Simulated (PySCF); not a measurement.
# C6H5Cl3Si (SMILES Cl[Si](Cl)(Cl)c1ccccc1): what the fields show

```yaml
atoms:
  - { symbol: Cl, position_ang: [3.0469, -2.0451, 0.4054] }
  - { symbol: Si, position_ang: [2.3520, -0.2974, -0.4177] }
  - { symbol: Cl, position_ang: [2.7216, -0.3793, -2.4359] }
  - { symbol: Cl, position_ang: [3.4216, 1.2755, 0.3539] }
  - { symbol: C, position_ang: [0.5482, -0.0730, -0.0708] }
  - { symbol: C, position_ang: [-0.2883, -1.1830, 0.1166] }
  - { symbol: C, position_ang: [-1.6532, -1.0066, 0.3308] }
  - { symbol: C, position_ang: [-2.1941, 0.2784, 0.3632] }
  - { symbol: C, position_ang: [-1.3699, 1.3891, 0.1846] }
  - { symbol: C, position_ang: [-0.0049, 1.2156, -0.0292] }
  - { symbol: H, position_ang: [0.1314, -2.1923, 0.1036] }
  - { symbol: H, position_ang: [-2.2974, -1.8765, 0.4779] }
  - { symbol: H, position_ang: [-3.2645, 0.4156, 0.5339] }
  - { symbol: H, position_ang: [-1.7916, 2.3963, 0.2175] }
  - { symbol: H, position_ang: [0.6377, 2.0908, -0.1556] }
```

Geometry: PBE0-D3(BJ)/def2-SVP.

Computed with PySCF 2.14.0, wB97X-D/pcSseg-1, SCF density, in a chloroform solvent model, non-relativistic.

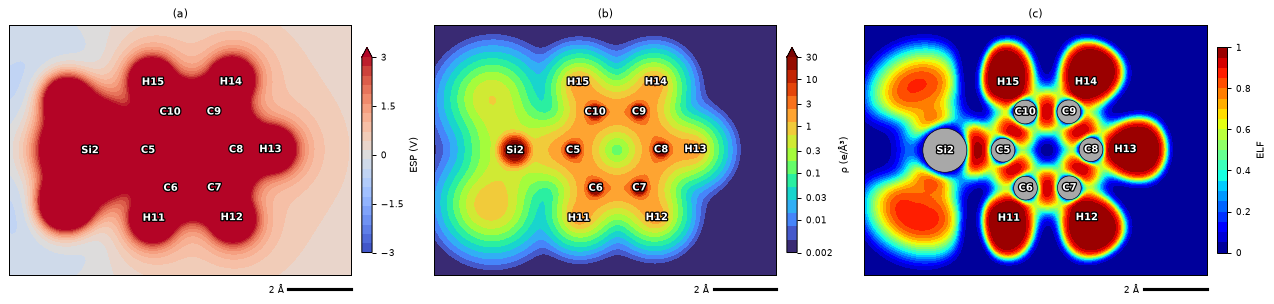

Figure 1. (a) molecular electrostatic potential; (b) electron density; (c) ELF on the plane of atoms C6, C5 and C10. Grey discs cover the atomic cores in the ELF map.

Question: What do the fields say about this system?

Answer: The plane passes through Si, C and H nuclei. C–C (1.39 Å): ρ at the midpoint is about 2.1 e/Å³; the ELF peaks at about 0.95 between the atoms; localised, covalent bonding. C–Si (1.85 Å): ρ is about 1 e/Å³ halfway; the ELF peaks at about 0.95 between the atoms (localised, covalent bonding). C–H (1.09 Å): ρ at the midpoint is about 2 e/Å³; the ELF climbs to about 1 towards the hydrogen, as it does in any bond to H: an ordinary covalent bond to hydrogen. The ELF also peaks beside Cl1 and Cl4, away from the bonds: lone-pair regions. In this plane, outside the dense part of the molecule, the potential is most negative (−0.5 V) near Cl4, which lies off the plane.

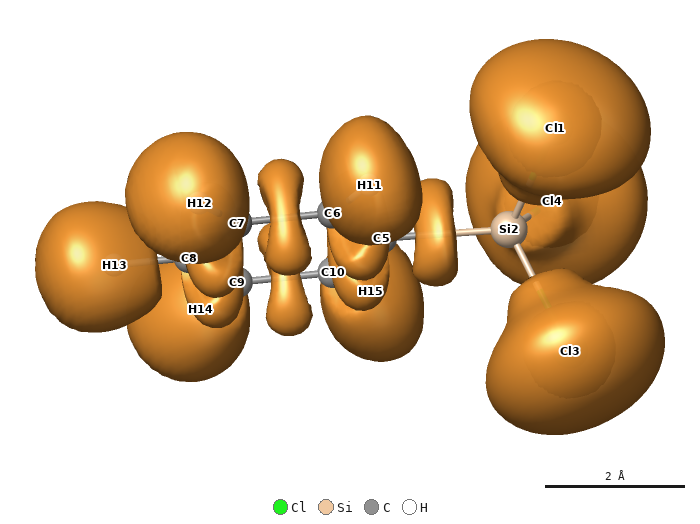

Figure 2. Isosurface of the electron localisation function at 0.75 (orange), seen at an oblique angle. Only the valence region is drawn (cores and ρ < 0.01 e/Å³ removed).

Question: Describe the localisation domains.

Answer: The surface consists of six regions between bonded C–C atoms (shared pairs), one region between bonded C–Si atoms (shared pairs), five regions around hydrogen nuclei and three regions on Cl in which the atom's valence shell and bonds are merged.

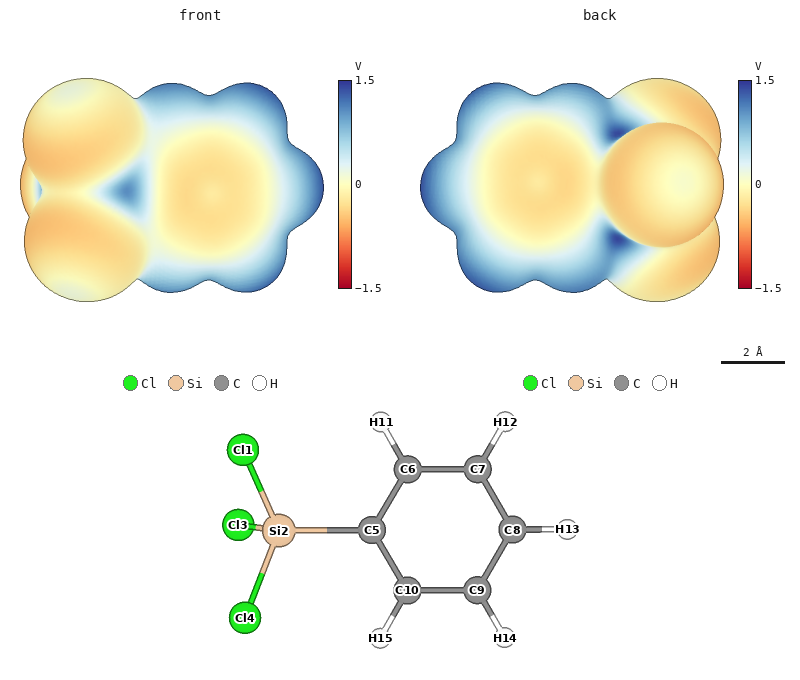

Figure 3. The molecular electrostatic potential painted on the density surface at 0.002 e/bohr³, seen from the front and from behind; red is negative and blue positive. The bare structure is drawn below in the same view.

Question: Which sites attract a positive test charge, and which a negative one?

Answer: A positive charge is drawn to the negative regions and a negative charge to the positive ones. The most negative region (about −0.5 V) lies over Cl1, Cl3 and Cl4, the most positive (about +1.3 V) over Si2, H12, H13 and H14.

Question: How polar is the molecule by this calculation?

Answer: Its dipole moment is 3.74 D.

The wB97X-D/pcSseg-1 NMR shielding run behind this (15 atoms in its input) took 80 s on one thread of Arm Neoverse V1, with a peak memory of 1.3 GiB. The host was shared with other jobs.
